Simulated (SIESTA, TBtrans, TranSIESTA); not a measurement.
# Green-function transport: Ca(111) with the stacking steps -, part 4 of 4

A study of how the conductance of Ca(111) with the stacking steps - changes with the level of theory. The current runs along the third cell vector; the first and last atoms are layers of the leads.

SIESTA 5.4.2, TranSIESTA 5.4.2 and TBtrans 5.4.2; PBE, numerical atomic orbitals (DZP), PseudoDojo norm-conserving files converted to PSML; other levels are named step by step (the session's first sound run).

So far, transmission at the Fermi level: step 4 (transmission at zero bias, case PBE, DZP) 1.15; step 8 (T(E) at 0 V, case basis TZP, energy shift 0.002 Ry) 1.16; step 10 (transmission at zero bias, case basis TZP) 1.16; step 12 (T(E) at 0 V, case basis SZP) 1.02.

## 15. Self-consistent junction, 0 V

This step: PBE, numerical atomic orbitals (DZP), PseudoDojo norm-conserving files converted to PSML; open system by non-equilibrium Green functions (TranSIESTA 5.4.2).

System of this step: Ca(111) with the stacking steps -. The cell holds 14 atoms: 14 Ca. Cell: a = 3.903 Å, b = 3.903 Å, c = 44.618 Å, α = 90.0°, β = 90.0°, γ = 60.0°. Regions: left electrode layer, 3 atoms (3 Ca); scattering region, 8 atoms (8 Ca); right electrode layer, 3 atoms (3 Ca). The structure's axis is c.

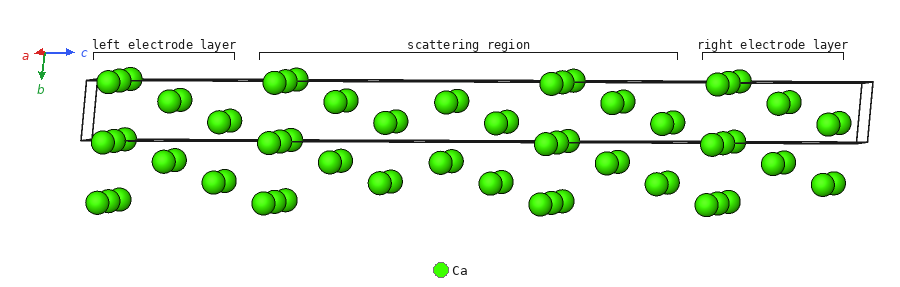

The cell of this step (calcium green). 2×2×1 cells are drawn. Some periodic images of atoms are drawn too.

Changed here: energy shift 0.002 Ry. The energy shift sets how far the orbitals reach: a smaller one gives longer tails, which matter for tunnelling. The electrode was run again at this level first.

Input file DEV.fdf:

```
SystemLabel DEV
NumberOfAtoms 14
NumberOfSpecies 1
%block ChemicalSpeciesLabel
  1 20 Ca
%endblock ChemicalSpeciesLabel
LatticeConstant 1.0 Ang
%block LatticeVectors
  3.903229 0.000000 0.000000
  1.951615 3.380296 0.000000
  0.000000 0.000000 44.617629
%endblock LatticeVectors
AtomicCoordinatesFormat Ang
%block AtomicCoordinatesAndAtomicSpecies
  0.000000 0.000000 1.593487 1
  1.951615 1.126765 4.780460 1
  3.903229 2.253531 7.967434 1
  0.000000 0.000000 11.154407 1
  1.951615 1.126765 14.341381 1
  3.903229 2.253531 17.528354 1
  1.951615 1.126765 20.715328 1
  3.903229 2.253531 23.902301 1
  0.000000 0.000000 27.089275 1
  1.951615 1.126765 30.276248 1
  3.903229 2.253531 33.463222 1
  0.000000 0.000000 36.650195 1
  1.951615 1.126765 39.837169 1
  3.903229 2.253531 43.024142 1
%endblock AtomicCoordinatesAndAtomicSpecies
XC.Functional GGA
XC.Authors PBE
PAO.BasisSize DZP
PAO.EnergyShift 0.002 Ry
PAO.SplitNorm 0.15
Mesh.Cutoff 300 Ry
ElectronicTemperature 300 K
Spin non-polarized
MaxSCFIterations 200
SCF.MustConverge true
SCF.DM.Tolerance 0.002
SCF.H.Tolerance 0.03 eV
TS.SCF.DM.Tolerance 0.0001
TS.SCF.H.Tolerance 2.205e-04 Ry
SCF.Mixer.Method Pulay
SCF.Mixer.Weight 0.05
SCF.Mixer.History 10
WriteMullikenPop 1
%block kgrid.MonkhorstPack
  8 0 0 0.0
  0 8 0 0.0
  0 0 2 0.0
%endblock kgrid.MonkhorstPack
%block TS.Elecs
  Left
  Right
%endblock TS.Elecs
%block TS.Elec.Left
  HS ELEC.TSHS
  DM-init bulk
  chemical-potential Left
  semi-inf-direction -A3
  electrode-position 1
  bulk true
  Eta 0.0001 eV
  Out-of-core true
  tbt.Out-of-core false
%endblock TS.Elec.Left
%block TS.Elec.Right
  HS ELEC.TSHS
  DM-init bulk
  chemical-potential Right
  semi-inf-direction +A3
  electrode-position end -1
  bulk true
  Eta 0.0001 eV
  Out-of-core true
  tbt.Out-of-core false
%endblock TS.Elec.Right
%block TS.ChemPots
  Left
  Right
%endblock TS.ChemPots
%block TS.ChemPot.Left
  mu V/2
  contour.eq
    begin
      C-Left
      T-Left
    end
%endblock TS.ChemPot.Left
%block TS.Contour.C-Left
  part circle
  from -70.0 eV + V/2 to -10 kT + V/2
  points 40
  method g-legendre
%endblock TS.Contour.C-Left
%block TS.Contour.T-Left
  part tail
  from prev to inf
  points 10
  method g-fermi
%endblock TS.Contour.T-Left
%block TS.ChemPot.Right
  mu -V/2
  contour.eq
    begin
      C-Right
      T-Right
    end
%endblock TS.ChemPot.Right
%block TS.Contour.C-Right
  part circle
  from -70.0 eV - V/2 to -10 kT - V/2
  points 40
  method g-legendre
%endblock TS.Contour.C-Right
%block TS.Contour.T-Right
  part tail
  from prev to inf
  points 10
  method g-fermi
%endblock TS.Contour.T-Right
TS.Elecs.Neglect.Principal true
TS.Contours.Eq.Pole 2.5 eV
%block TS.Contours.nEq
  neq
%endblock TS.Contours.nEq
%block TS.Contour.nEq.neq
  part line
  from -|V|/2 - 5 kT to |V|/2 + 5 kT
  delta 0.02 eV
  method mid-rule
%endblock TS.Contour.nEq.neq
Diag.ParallelOverK true
SaveElectrostaticPotential true
DM.UseSaveDM true
SolutionMethod transiesta
TS.Voltage 0 eV
TS.SCF.dQ.Converge false
TS.Contours.nEq.Eta 0.005 eV
```

Started as:

```sh
> OMP_NUM_THREADS=1 mpirun -n 4 siesta DEV.fdf > dzp.v0.scf0.out
```

Output:

```text
[set-up: chosen lines alone; mixer, timer, moment and ruler lines and repeats of a warning are left out throughout]
                           *  WELCOME TO SIESTA  *
reinit: Reading from file DEV.fdf
reinit: System Label: DEV
Semicore shell(s) with  8 electrons included in the valence for Ca
# WARNING: This information might be incomplete!
siesta: System type = bulk
initatomlists: Number of atoms, orbitals, and projectors:     14   126   252
redata: Spin configuration                          = none
redata: Mesh Cutoff                                 =   300.0000 Ry
redata: Max. number of SCF Iter                     =      200
Total number of electrons:   140.000000
siesta: k-grid: Number of k-points = 77
Electrode: Left has very few k-points in the semi-infinite direction, at least 20 is recommended.
ts: Voltage                                         =    0.0000 Volts
ts: Electronic temperature                          =  300.000000 K
ts: Solution method                                 =    BTD
ts:           >> Electrodes <<
ts: >> Left
ts:   Semi-infinite direction for electrode         = negative wrt. E3
ts:   Chemical shift                                =    0.000000 eV
ts:   Electronic temperature                        =  300.000000 K
ts:   Bulk H, S in electrode region                 =    T
ts: >> Right
ts:   Semi-infinite direction for electrode         = positive wrt. E3
ts:   Chemical shift                                =    0.000000 eV
ts:   Electronic temperature                        =  300.000000 K
ts:   Bulk H, S in electrode region                 =    T
ts:            >> Residual contour <<
ts:    Number of poles                              =   16
ts:          >> Equilibrium contour <<
 Left principal cell is perfect!
 Right principal cell is perfect!
Attempting to read DM, EDM from TSDE file... Failed...
Attempting to read DM from file... Failed...
transiesta: Initialization run using siesta
InitMesh: MESH = 36 x 36 x 480 = 622080
InitMesh: Mesh cutoff (required, used) =   300.000   313.471 Ry
[...]
iscf     Eharris(eV)        E_KS(eV)     FreeEng(eV)     dDmax    Ef(eV) dHmax(eV)
   scf:    1   -14677.148043   -14734.494024   -14734.512553  2.428523 -3.721347  1.689282
   scf:    2   -14734.539094   -14734.518743   -14734.537242  0.036056 -3.743646  1.485854
   scf:    3   -14734.335968   -14734.476144   -14734.494594  0.089326 -3.742624  5.203443
   scf:    4   -14734.838926   -14734.673177   -14734.691190  0.269400 -3.962415  3.006822
   scf:    5   -14734.725692   -14734.712931   -14734.730842  0.086678 -4.029778  0.393378
   scf:    6   -14734.713690   -14734.713510   -14734.731405  0.015257 -4.041626  0.137934
   scf:    7   -14734.713595   -14734.713568   -14734.731469  0.004016 -4.044244  0.124097
   scf:    8   -14734.713583   -14734.713591   -14734.731493  0.001879 -4.044433  0.133572
   scf:    9   -14734.713577   -14734.713632   -14734.731548  0.005405 -4.065089  0.054392
   scf:   10   -14734.712675   -14734.713325   -14734.731283  0.020189 -4.061234  0.215688
   scf:   11   -14734.713726   -14734.713684   -14734.731612  0.016184 -4.067728  0.051523
   scf:   12   -14734.713700   -14734.713698   -14734.731633  0.003227 -4.066883  0.000821
   scf:   13   -14734.713699   -14734.713699   -14734.731633  0.000083 -4.066620  0.000945
SCF Convergence by DM+H criterion
max |DM_out - DM_in|         :     0.0000826218
max |H_out - H_in|      (eV) :     0.0009451801
SCF cycle converged after 13 iterations
[...]
*  WELCOME TO TRANSIESTA  *
[...]
transiesta: Initializing bulk DM in electrodes.
[...]
transiesta: Charge distribution, target =    140.00000
Total charge                  [Q]  :    139.99124
Device                        [D]  :     80.16402
Left                          [E1] :    30.15548
Left                 / device [C1] :    -0.16289
Right                         [E2] :    30.15548
Right                / device [C2] :    -0.16538
Other                         [O]  :     -0.15548
Excess charge                [dQ]  : -8.76441E-03
ts-q:         D        E1        C1        E2        C2         dQ
ts-q:    80.146    30.155    -0.191    30.155    -0.181 -0.701E-01
[...]
iscf     Eharris(eV)        E_KS(eV)     FreeEng(eV)     dDmax    Ef(eV) dHmax(eV)
ts-scf:    1   -17402.192883   -17402.727096   -17402.727096  0.034892 -4.066620  0.892468
ts-q:    80.147    30.155     0.176    30.155     0.076  0.554E+00
ts-scf:    2   -17410.104226   -17407.246276   -17407.246276  0.331496 -4.066620  8.245117
ts-q:    80.200    30.155    -0.030    30.155     0.024  0.350E+00
ts-scf:    3   -17404.202648   -17405.941965   -17405.941965  0.182195 -4.066620  4.961176
ts-q:    80.237    30.155    -0.065    30.155    -0.322  0.483E-02
ts-scf:    4   -17397.122605   -17402.151904   -17402.151904  0.319700 -4.066620  7.556559
ts-q:    80.160    30.155    -0.157    30.155    -0.155  0.310E-02
ts-scf:    5   -17403.662673   -17403.313137   -17403.313137  0.156336 -4.066620  0.077217
ts-q:    80.160    30.155    -0.159    30.155    -0.157 -0.991E-03
ts-scf:    6   -17403.244269   -17403.279295   -17403.279295  0.002107 -4.066620  0.062604
ts-q:    80.160    30.155    -0.157    30.155    -0.158 -0.318E-03
ts-scf:    7   -17403.297468   -17403.288313   -17403.288313  0.001510 -4.066620  0.013853
ts-q:    80.159    30.155    -0.157    30.155    -0.157  0.428E-03
ts-scf:    8   -17403.311042   -17403.299579   -17403.299579  0.000679 -4.066620  0.018535
ts-q:    80.160    30.155    -0.157    30.155    -0.159 -0.925E-03
ts-scf:    9   -17403.287982   -17403.293996   -17403.293996  0.001861 -4.066620  0.047901
ts-q:    80.159    30.155    -0.156    30.155    -0.157  0.110E-02
ts-scf:   10   -17403.340768   -17403.317118   -17403.317118  0.001666 -4.066620  0.011983
ts-q:    80.160    30.155    -0.158    30.155    -0.159 -0.163E-02
ts-scf:   11   -17403.270034   -17403.293973   -17403.293973  0.001847 -4.066620  0.024560
ts-q:    80.159    30.155    -0.157    30.155    -0.158  0.264E-03
ts-scf:   12   -17403.333168   -17403.313315   -17403.313315  0.001220 -4.066620  0.001366
ts-q:    80.159    30.155    -0.157    30.155    -0.157  0.335E-03
ts-scf:   13   -17403.310720   -17403.312008   -17403.312008  0.000200 -4.066620  0.003229
ts-q:    80.159    30.155    -0.157    30.155    -0.158  0.191E-03
ts-scf:   14   -17403.308959   -17403.310504   -17403.310504  0.000106 -4.066620  0.000333
ts-q:    80.159    30.155    -0.157    30.155    -0.158  0.184E-03
ts-scf:   15   -17403.309974   -17403.310240   -17403.310240  0.000031 -4.066620  0.000371
SCF Convergence by DM+H criterion
max |DM_out - DM_in|         :     0.0000312470
max |H_out - H_in|      (eV) :     0.0003708470
     Q(TS) - Q(dev)          :     0.0001838041
SCF cycle converged after 15 iterations
[...]
siesta: E_KS(eV) =           -14734.7163
[...]
Max    0.049294    constrained
[...]
Max    0.011237    constrained
[...]
transiesta: Charge distribution, target =    140.00000
Total charge                  [Q]  :    140.00018
Device                        [D]  :     80.15913
Left                          [E1] :    30.15548
Left                 / device [C1] :    -0.15687
Right                         [E2] :    30.15548
Right                / device [C2] :    -0.15755
Other                         [O]  :     -0.15548
Excess charge                [dQ]  :  1.83804E-04
[...]
siesta: Final energy (eV):
siesta:  Band Struct. =   -3908.073187
siesta:       Kinetic =    4946.658924
siesta:       Hartree =    3651.488319
siesta:         Edftu =       0.000000
siesta:       Eso     =       0.000000
siesta:    Ext. field =       0.000000
siesta:         Exch. =   -2574.846175
siesta:         Corr. =    -187.193118
siesta:     Bulk bias =       0.000000
siesta:   Exch.-corr. =   -2762.039293
siesta:  Ion-electron =  -13556.963332
siesta:       Ion-ion =   -7013.860909
siesta:       Ekinion =       0.000000
siesta: D3 dispersion =       0.000000
siesta:         Total =  -14734.716292
ts:         E-dN  =       0.000000
ts:     Band Stru =   -2226.287733
ts:       Kinetic =    2827.893757
ts:      Ion-elec =  -14106.792113
ts:         Total =  -17403.310240
siesta:         Fermi =      -4.066620
siesta: Atomic forces (eV/Ang):
siesta:      1   -0.000000   -0.000000   -0.000021
siesta:      2   -0.000000    0.000000    0.025855
siesta:      3   -0.000000   -0.000000    0.046511
siesta:      4   -0.000000   -0.000000   -0.007114
siesta:      5    0.000000    0.000001    0.007494
siesta:      6    0.000003    0.000002    0.011237
siesta:      7   -0.000003   -0.000001   -0.011035
siesta:      8   -0.000000   -0.000000   -0.007251
siesta:      9    0.000000    0.000000   -0.000808
siesta:     10   -0.000000    0.000000    0.001750
siesta:     11   -0.000000   -0.000000    0.011086
siesta:     12    0.000001    0.000001   -0.049294
siesta:     13   -0.000000    0.000000   -0.028788
siesta:     14    0.000000   -0.000000    0.000414
siesta: ----------------------------------------
siesta:    Tot    0.000000    0.000000    0.000038
[...]
WARNING: BASIS_ENTHALPY and BASIS_HARRIS_ENTHALPY files are deprecated. They will be removed in future releases.
[...]
Mulliken Atomic Populations:
Atom #   charge [q] valence [e]  Species
     1     0.000010    9.999990  Ca
     2    -0.000599   10.000599  Ca
     3     0.001287    9.998713  Ca
     4     0.006990    9.993010  Ca
     5    -0.011346   10.011346  Ca
     6     0.003506    9.996494  Ca
     7     0.003573    9.996427  Ca
     8    -0.010899   10.010899  Ca
     9     0.007672    9.992328  Ca
    10    -0.000027   10.000027  Ca
    11    -0.001384   10.001384  Ca
    12     0.001779    9.998221  Ca
    13    -0.000755   10.000755  Ca
    14     0.000011    9.999989  Ca
--------------------
 Total    -0.000184
[...]
Job completed
Job completed
```

Run time: 33 s. Hardware: 4 MPI ranks of Arm Neoverse V2, shared host; peak memory 0.97 GiB.

The run finished with changed settings (shift = 0.002); it serves as a test.

The two runs compared:

```
                            quantity  this run  sound run  difference
excess charge of the open region (e)  1.840e-4   5.910e-4     -4.1e-4
```

## 16. T(E) at 0 V

This step: PBE, numerical atomic orbitals (DZP), PseudoDojo norm-conserving files converted to PSML; open system by non-equilibrium Green functions (TBtrans 5.4.2).

Input file TBT.fdf:

```
TS.Voltage 0 eV
%block TBT.k
  14 0 0 0.0
  0 14 0 0.0
  0 0 1 0.0
%endblock TBT.k
%block TBT.Contour.line
  from -1.02 eV to 1.02 eV
  delta 0.04 eV
  method mid-rule
%endblock TBT.Contour.line
TBT.T.Bulk true
TBT.DOS.Gf true
TBT.T.Eig 0
TBT.Elecs.Eta 0.0001 eV
%include DEV.fdf
```

Started as:

```sh
> OMP_NUM_THREADS=1 mpirun -n 4 tbtrans TBT.fdf > dzp.v0.tbt0.out
```

Output:

```text
[set-up: chosen lines alone; mixer, timer, moment and ruler lines and repeats of a warning are left out throughout]
                           *  WELCOME TO TBtrans  *
reinit: Reading from file TBT.fdf
reinit: System Label: DEV
tbt: Number of transport k-points = 100
tbt: Electronic temperature (reference)             =  300.0000 K
tbt: No applied bias
tbt:           >> Electrodes <<
tbt: >> Left
tbt:   Chemical shift                               =    0.000000 eV
tbt:   Electronic temperature                       =  300.000000 K
tbt:   Electrode self-energy imaginary Eta          =  0.1000E-03 eV
tbt: >> Right
tbt:   Chemical shift                               =    0.000000 eV
tbt:   Electronic temperature                       =  300.000000 K
tbt:   Electrode self-energy imaginary Eta          =  0.1000E-03 eV
ts:              >> TBtrans contour <<
 Left principal cell is perfect!
 Right principal cell is perfect!
Region (8): [A]-device
  [ 4 -- 11 ]
  [ 1 -- 3 ]
  [ 4 -- 6 ]
  [ 12 -- 14 ]
  [ 9 -- 11 ]
Region (4): [TRI] device region
tbt: [memory] sum of electrode and sparse: 1.683 MB
tbt: Estimated file size of DEV.TBT.nc: 2.517 MB
[...]
Currents (ensure entire Fermi function window):
Left -> Right, V [V] / I [A]:  0.00000     V /  0.00000     A
Left -> Right, V [V] / P [W]:  0.00000     V /  0.00000     W
```

It took 5.6 s on 4 MPI ranks; peak memory 0.2 GiB.

The run finished with changed settings (shift = 0.002); it serves as a test.

The two runs compared:

```
                       quantity  this run  sound run  difference
transmission at the Fermi level    1.1012     1.1460     -0.0448
      open channels of the lead    1.1981     1.1984     -2.6e-4
               conductance (G₀)    1.0752     1.1519     -0.0766
    conductance per area (S/m²)  6.314e14   6.764e14     -4.5e13
```

One result that differs is the conductance per area, 6.3e14 S/m² against 6.8e14 S/m².

## 17. What came out

```json
{
  "conductance, PBE, DZP": "1.15 G₀",
  "conductance, basis TZP, energy shift 0.002 Ry": "1.15 G₀",
  "conductance, basis TZP": "1.16 G₀",
  "conductance, basis SZP": "1.05 G₀"
}
```

What this shows: The conductance is 1.15 G0 by PBE, DZP and spans 1.05 (basis SZP) to 1.16 G0 (basis TZP) over the 4 levels of the ladder counted here; side tests aren't counted. So the choice moves it by 11 %; the share of each level's own lead channels that is reflected runs from 3.0 to 10 %. In the case PBE, DZP the junction passes 96 % of what the lead's channels allow, close to ballistic. Among rungs that give a conductance the cost spans 1.4 to 3.4 core-minutes on shared hosts, where costs within about 30 % count as alike and the number of cycles enters too; among the ladder's rungs the cheapest within 10 % of the conductance by PBE, DZP is basis SZP or PBE, DZP, a match at the Fermi level that need not hold over the whole curve. The geometry stands as built, unrelaxed. The transverse mesh and the energy step were not refined, so the conductance is not shown to be converged. TranSIESTA warns that the electrodes have fewer than the 20 k-points along the current that it recommends. Of the session's 19 records, 4 are not shown: repeated electrode runs and relaxations, cycles of the same form as earlier ones, some side tests of settings, or summaries that rest on unsound runs.

[Logs are printed without paths, hosts, clocks, repeated set-up lines and the standing remarks that a program may print on its own settings, such as how far it seeks lower states.]

[Hosts, paths, dates, database ids (printed as entryN), source tags and the programs' standing remarks are cut or masked in the printed files.]

[The hand estimate by Mott's formula is printed only where it lies within 25 % of the full integral.]
